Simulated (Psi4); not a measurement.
# SF6: energy and gradient calculation

SF6, computed with B3LYP/def2-SVP, RKS (Psi4 1.11).

The geometry comes from this level: GFN2-xTB.

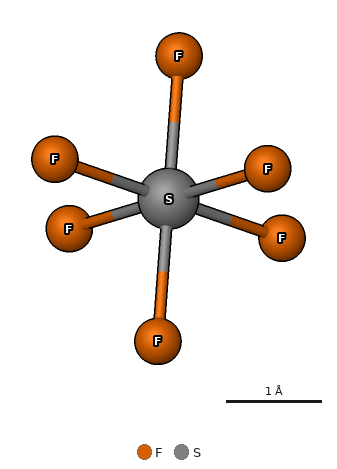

The structure as given in the input (ball-and-stick view, seen on its broad side). Bond lengths as drawn: F–S 1.59 Å.

### Input (input.in)
```
memory 1600 mb

molecule {
  0 1
  F     -0.575340    -1.329720     0.656500
  S     -0.000020     0.000060     0.000020
  F      1.183370     0.012840     1.061880
  F     -1.182600    -0.012690    -1.062560
  F      0.574230     1.329720    -0.655870
  F     -0.892920     0.873020     0.984420
  F      0.893280    -0.873220    -0.984390
  symmetry c1
}

set globals {
  basis def2-SVP
  scf_type df
  diis_max_vecs 4
}

e, wfn = gradient('b3lyp', return_wfn=True)
print_variables()
```

Hardware: 1 thread of Intel Xeon @ 2.90GHz (Ice Lake), 16 GiB of memory available, shared host.

Launch command:
```bash
psi4 -n 1 input.in input.out
```

### The program's output
```
Psi4 1.11 release

gradient() will perform analytic gradient computation.

   => Loading Basis Set <=

    Name: DEF2-SVP
    Role: ORBITAL
    Keyword: BASIS

         ---------------------------------------------------------
                                   SCF
                              RKS Reference
                        1 Threads,   1525 MiB Core
         ---------------------------------------------------------

  ==> Geometry <==

    Molecular point group: c1
    Full point group: C1

    Geometry (in Angstrom), charge = 0, multiplicity = 1:

       Center              X                  Y                   Z               Mass
    ------------   -----------------  -----------------  -----------------  -----------------
         F           -0.575338222328    -1.329726634609     0.656498222328    18.998403162730
         S           -0.000018222328     0.000053365391     0.000018222328    31.972071174400
         F            1.183371777672     0.012833365391     1.061878222328    18.998403162730
         F           -1.182598222328    -0.012696634609    -1.062561777672    18.998403162730
         F            0.574231777672     1.329713365391    -0.655871777672    18.998403162730
         F           -0.892918222328     0.873013365391     0.984418222328    18.998403162730
         F            0.893281777672    -0.873226634609    -0.984391777672    18.998403162730

  Running in c1 symmetry.

  Rotational constants: A =      0.08776  B =      0.08771  C =      0.08770 [cm^-1]
  Rotational constants: A =   2631.02764  B =   2629.58703  C =   2629.19273 [MHz]
  Nuclear repulsion =  556.672420683205132

  Charge       = 0
  Multiplicity = 1
  Electrons    = 70
  Nalpha       = 35
  Nbeta        = 35

  ==> Algorithm <==

  SCF Algorithm Type is DF.
  DIIS enabled.
  MOM disabled.
  Fractional occupation disabled.
  Guess Type is SAD.
  Energy threshold   = 1.00e-08
  Density threshold  = 1.00e-08
  Integral threshold = 1.00e-12

  ==> Primary Basis <==

  Basis Set: DEF2-SVP
    Blend: DEF2-SVP
    Number of shells: 44
    Number of basis functions: 102
    Number of Cartesian functions: 109
    Spherical Harmonics?: true
    Max angular momentum: 2

  ==> DFT Potential <==

   => LibXC <=

    Version 7.1.2

   => Composite Functional: B3LYP <=

    B3LYP Hyb-GGA Exchange-Correlation Functional

    Deriv               =              1
    GGA                 =           TRUE
    Meta                =          FALSE

    Exchange Hybrid     =           TRUE
    MP2 Hybrid          =          FALSE

   => Exchange Functionals <=

    0.0800   Slater exchange
    0.7200         Becke 88

   => Exact (HF) Exchange <=

    0.2000               HF

   => Correlation Functionals <=

    0.1900   Vosko, Wilk & Nusair (VWN5_RPA)
    0.8100   Lee, Yang & Parr

   => LibXC Density Thresholds  <==

    XC_HYB_GGA_XC_B3LYP:  1.00E-15

   => Molecular Quadrature <=

    Radial Scheme          =       TREUTLER
    Pruning Scheme         =           NONE
    Nuclear Scheme         =       TREUTLER

    Blocking Scheme        =         OCTREE
    BS radius alpha        =              1
    Pruning alpha          =              1
    Radial Points          =             75
    Spherical Points       =            302
    Total Points           =         150111
    Total Blocks           =           1194
    Max Points             =            256
    Max Functions          =             98
    Weights Tolerance      =       1.00E-15

   => Loading Basis Set <=

    Name: (DEF2-SVP AUX)
    Role: JKFIT
    Keyword: DF_BASIS_SCF

  ==> Integral Setup <==

  DFHelper Memory: AOs need 0.050 GiB; user supplied 0.771 GiB.
  SCF_SUBTYPE=INCORE selected. In-core MEM_DF algorithm will be used.
  Using in-core AOs.

  ==> MemDFJK: Density-Fitted J/K Matrices <==

    J tasked:                   Yes
    K tasked:                   Yes
    wK tasked:                   No
    Memory [MiB]:               789
    Algorithm:                 Core
    Schwarz Cutoff:           1E-12
    Mask sparsity (%):       1.4418
    Fitting Condition:        1E-10

   => Auxiliary Basis Set <=

  Basis Set: (DEF2-SVP AUX)
    Blend: DEF2-UNIVERSAL-JKFIT
    Number of shells: 188
    Number of basis functions: 590
    Number of Cartesian functions: 713
    Spherical Harmonics?: true
    Max angular momentum: 4

  Cached 100.0% of DFT collocation blocks in 0.347 [GiB].

  Minimum eigenvalue in the overlap matrix is 6.9160045642E-03.
  Reciprocal condition number of the overlap matrix is 1.8267157663E-03.
    Using symmetric orthogonalization.

  ==> Pre-Iterations <==

  SCF Guess: Superposition of Atomic Densities via on-the-fly atomic UHF (no occupation information).

   -------------------------
    Irrep   Nso     Nmo
   -------------------------
     A        102     102
   -------------------------
    Total     102     102
   -------------------------

  ==> Iterations <==

                           Total Energy        Delta E     RMS |[F,P]|

   @DF-RKS iter SAD:  -996.87819118471521   -9.96878e+02   0.00000e+00
   @DF-RKS iter   1:  -996.23764658914422    6.40545e-01   9.08035e-03 ADIIS/DIIS
   @DF-RKS iter   2:  -995.81480955732980    4.22837e-01   1.46435e-02 ADIIS/DIIS
   @DF-RKS iter   3:  -996.52819033298465   -7.13381e-01   4.88021e-04 ADIIS/DIIS
   @DF-RKS iter   4:  -996.52882476194009   -6.34429e-04   1.49650e-04 ADIIS/DIIS
   @DF-RKS iter   5:  -996.52890809849055   -8.33366e-05   1.09767e-05 DIIS
   @DF-RKS iter   6:  -996.52890844484727   -3.46357e-07   3.38400e-06 DIIS
   @DF-RKS iter   7:  -996.52890843651778    8.32949e-09   3.75684e-06 DIIS
   @DF-RKS iter   8:  -996.52890848283573   -4.63180e-08   3.57682e-07 DIIS
   @DF-RKS iter   9:  -996.52890848322647   -3.90742e-10   8.60012e-08 DIIS
   @DF-RKS iter  10:  -996.52890848324273   -1.62572e-11   4.83271e-08 DIIS
   @DF-RKS iter  11:  -996.52890848325046   -7.73070e-12   7.69165e-09 DIIS
  Energy and wave function converged.

  ==> Post-Iterations <==

   Electrons on quadrature grid:
      Ntotal   =   69.9998968825 ; deviation = -1.031e-04

    Orbital Energies [Eh]
    ---------------------

    Doubly Occupied:

       1A    -89.296536     2A    -24.756718     3A    -24.756610
       4A    -24.756527     5A    -24.756507     6A    -24.756271
       7A    -24.756206     8A     -8.335438     9A     -6.305421
      10A     -6.305417    11A     -6.305417    12A     -1.395915
      13A     -1.269797    14A     -1.269665    15A     -1.269518
      16A     -1.217006    17A     -1.216911    18A     -0.818320
      19A     -0.669915    20A     -0.669884    21A     -0.669839
      22A     -0.562700    23A     -0.562629    24A     -0.562565
      25A     -0.531138    26A     -0.531050    27A     -0.478813
      28A     -0.478766    29A     -0.478723    30A     -0.475174
      31A     -0.475069    32A     -0.475060    33A     -0.437487
      34A     -0.437477    35A     -0.437445

    Virtual:

      36A     -0.083380    37A      0.103038    38A      0.103413
      39A      0.103519    40A      0.337543    41A      0.480475
      42A      0.480520    43A      0.480559    44A      0.613675
      45A      0.613731    46A      0.613890    47A      0.887912
      48A      0.888137    49A      1.001990    50A      1.002139
      51A      1.002162    52A      1.110483    53A      1.110498
      54A      1.110575    55A      1.110663    56A      1.118531
      57A      1.118621    58A      1.151563    59A      1.151648
      60A      1.151808    61A      1.383421    62A      1.383459
      63A      1.383468    64A      1.459081    65A      1.459127
      66A      1.459253    67A      1.531307    68A      1.531322
      69A      1.988742    70A      1.989367    71A      1.989499
      72A      2.259806    73A      2.933970    74A      2.934043
      75A      2.934079    76A      2.973188    77A      2.973189
      78A      2.973211    79A      2.987751    80A      2.990403
      81A      2.990539    82A      2.990579    83A      2.991627
      84A      2.991737    85A      2.997895    86A      3.010733
      87A      3.010804    88A      3.010877    89A      3.021167
      90A      3.021249    91A      3.209275    92A      3.209573
      93A      3.209900    94A      3.235208    95A      3.235277
      96A      3.235460    97A      3.282532    98A      3.509455
      99A      3.509618   100A      3.510120   101A      3.790113
     102A      3.790593

    Final Occupation by Irrep:
              A
    DOCC [    35 ]
    NA   [    35 ]
    NB   [    35 ]

  @DF-RKS Final Energy:  -996.52890848325046

   => Energetics <=

    Nuclear Repulsion Energy =            556.6724206832051323
    One-Electron Energy =               -2490.2845294771500448
    Two-Electron Energy =                1008.6418536113620803
    DFT Exchange-Correlation Energy =     -71.5586533006674870
    Empirical Dispersion Energy =           0.0000000000000000
    VV10 Nonlocal Energy =                  0.0000000000000000
    Total Energy =                       -996.5289084832504614

Computation Completed

Properties will be evaluated at   0.000000,   0.000000,   0.000000 [a0]

Properties computed using the SCF density matrix

 Multipole Moments:

 ------------------------------------------------------------------------------------
     Multipole            Electronic (a.u.)      Nuclear  (a.u.)        Total (a.u.)
 ------------------------------------------------------------------------------------

 L = 1.  Multiply by 2.5417464519 to convert [e a0] to [Debye]
 Dipole X            :         -0.0001265           -0.0000294           -0.0001559
 Dipole Y            :          0.0009035            0.0000861            0.0009896
 Dipole Z            :         -0.0000216            0.0000294            0.0000078
 Magnitude           :                                                    0.0010018

 ------------------------------------------------------------------------------------

	total time  =          6 seconds =       0.10 minutes

         ------------------------------------------------------------
                                   SCF GRAD
         ------------------------------------------------------------

  ==> Geometry <==

    Molecular point group: c1
    Full point group: C1

    Geometry (in Angstrom), charge = 0, multiplicity = 1:

       Center              X                  Y                   Z               Mass
    ------------   -----------------  -----------------  -----------------  -----------------
         F           -0.575338222328    -1.329726634609     0.656498222328    18.998403162730
         S           -0.000018222328     0.000053365391     0.000018222328    31.972071174400
         F            1.183371777672     0.012833365391     1.061878222328    18.998403162730
         F           -1.182598222328    -0.012696634609    -1.062561777672    18.998403162730
         F            0.574231777672     1.329713365391    -0.655871777672    18.998403162730
         F           -0.892918222328     0.873013365391     0.984418222328    18.998403162730
         F            0.893281777672    -0.873226634609    -0.984391777672    18.998403162730

  Nuclear repulsion =  556.672420683205132

  ==> Basis Set <==

  Basis Set: DEF2-SVP
    Blend: DEF2-SVP
    Number of shells: 44
    Number of basis functions: 102
    Number of Cartesian functions: 109
    Spherical Harmonics?: true
    Max angular momentum: 2

  ==> DFJKGrad: Density-Fitted SCF Gradients <==

    Gradient:                    1
    J tasked:                  Yes
    K tasked:                  Yes
    wK tasked:                  No
    Integrals threads:           1
    Memory [MiB]:             1144
    Schwarz Cutoff:          1E-12
    Fitting Condition:       1E-10

   => Auxiliary Basis Set <=

  Basis Set: (DEF2-SVP AUX)
    Blend: DEF2-UNIVERSAL-JKFIT
    Number of shells: 188
    Number of basis functions: 590
    Number of Cartesian functions: 713
    Spherical Harmonics?: true
    Max angular momentum: 4

  ==> DFT Potential <==

   => LibXC <=

    Version 7.1.2

   => Composite Functional: B3LYP <=

    B3LYP Hyb-GGA Exchange-Correlation Functional

    Deriv               =              1
    GGA                 =           TRUE
    Meta                =          FALSE

    Exchange Hybrid     =           TRUE
    MP2 Hybrid          =          FALSE

   => Exchange Functionals <=

    0.0800   Slater exchange
    0.7200         Becke 88

   => Exact (HF) Exchange <=

    0.2000               HF

   => Correlation Functionals <=

    0.1900   Vosko, Wilk & Nusair (VWN5_RPA)
    0.8100   Lee, Yang & Parr

   => LibXC Density Thresholds  <==

    XC_HYB_GGA_XC_B3LYP:  1.00E-15

   => Molecular Quadrature <=

    Radial Scheme          =       TREUTLER
    Pruning Scheme         =           NONE
    Nuclear Scheme         =       TREUTLER

    Blocking Scheme        =         OCTREE
    BS radius alpha        =              1
    Pruning alpha          =              1
    Radial Points          =             75
    Spherical Points       =            302
    Total Points           =         150111
    Total Blocks           =           1194
    Max Points             =            256
    Max Functions          =             98
    Weights Tolerance      =       1.00E-15

  -Total Gradient:
     Atom            X                  Y                   Z
    ------   -----------------  -----------------  -----------------
       1        0.000739495876     0.001599783352    -0.001027322055
       2       -0.000040865946     0.000356664498    -0.000024962495
       3       -0.001681851814    -0.000010654029    -0.001624225463
       4        0.001871304664     0.000101032213     0.001549832186
       5       -0.001088708235    -0.001954936300     0.001304604150
       6        0.001593327517    -0.001174936554    -0.001423846079
       7       -0.001391766104     0.001076875033     0.001243840522

	total time  =          3 seconds =       0.05 minutes

  Variable Map:
  ----------------------------------------------------------------------------
  "CURRENT ENERGY"              =>    -996.528908483250
  "CURRENT REFERENCE ENERGY"    =>    -996.528908483250
  "DD SOLVATION ENERGY"         =>       0.000000000000
  "DFT FUNCTIONAL TOTAL ENERGY" =>    -996.528908483250
  "DFT TOTAL ENERGY"            =>    -996.528908483250
  "DFT VV10 ENERGY"             =>       0.000000000000
  "DFT XC ENERGY"               =>     -71.558653300667
  "GRID ELECTRONS ALPHA"        =>      34.999948441243
  "GRID ELECTRONS BETA"         =>      34.999948441243
  "GRID ELECTRONS TOTAL"        =>      69.999896882487
  "NUCLEAR REPULSION ENERGY"    =>     556.672420683205
  "ONE-ELECTRON ENERGY"         =>   -2490.284529477150
  "PCM POLARIZATION ENERGY"     =>       0.000000000000
  "PE ENERGY"                   =>       0.000000000000
  "SCF ITERATION ENERGY"        =>    -996.528908483250
  "SCF ITERATIONS"              =>      11.000000000000
  "SCF TOTAL ENERGY"            =>    -996.528908483250
  "TWO-ELECTRON ENERGY"         =>    1008.641853611362
  "XC GRID RADIAL POINTS"       =>      75.000000000000
  "XC GRID SPHERICAL POINTS"    =>     302.000000000000
  "XC GRID TOTAL POINTS"        =>  150111.000000000000

  Array Variable Map:
  ----------------------------------------------------------------------------
  "CURRENT DIPOLE"              =>      -0.000155922600 ... 0.000007814776 1 by 3
  "CURRENT GRADIENT"            =>       0.000739495876 ... 0.001243840522 7 by 3
  "DFT TOTAL GRADIENT"          =>       0.000739495876 ... 0.001243840522 7 by 3
  "SCF DIPOLE"                  =>      -0.000155922600 ... 0.000007814776 1 by 3
  "SCF TOTAL ENERGIES"          =>    -996.878191184715 ... -996.528908483250 1 by 12
  "SCF TOTAL GRADIENT"          =>       0.000739495876 ... 0.001243840522 7 by 3

    Psi4 run time: 0:00:08.88
```

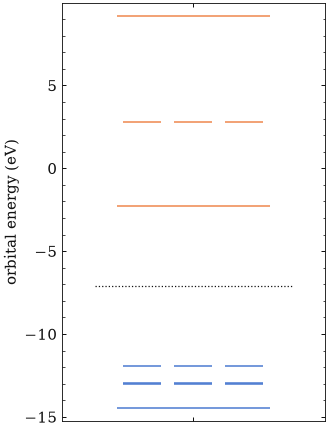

Orbital energies near the frontier; the dotted line parts filled from empty levels, and levels within 0.02 eV of each other stand side by side. Highest filled −11.90 eV, lowest empty −2.27 eV, 9.63 eV apart.

### Key numbers

```json
{"quantity": "outcome", "value": "converged"}
{"quantity": "total energy", "value": "−996.528908 hartree"}
{"quantity": "basis functions", "value": "102"}
{"quantity": "largest force", "value": "0.133 eV/Å"}
{"quantity": "HOMO", "value": "−11.90 eV"}
{"quantity": "LUMO", "value": "−2.27 eV"}
{"quantity": "dipole moment", "value": "0.00 D"}
{"quantity": "wall time", "value": "11 s"}
{"quantity": "peak memory", "value": "0.62 GiB"}
```
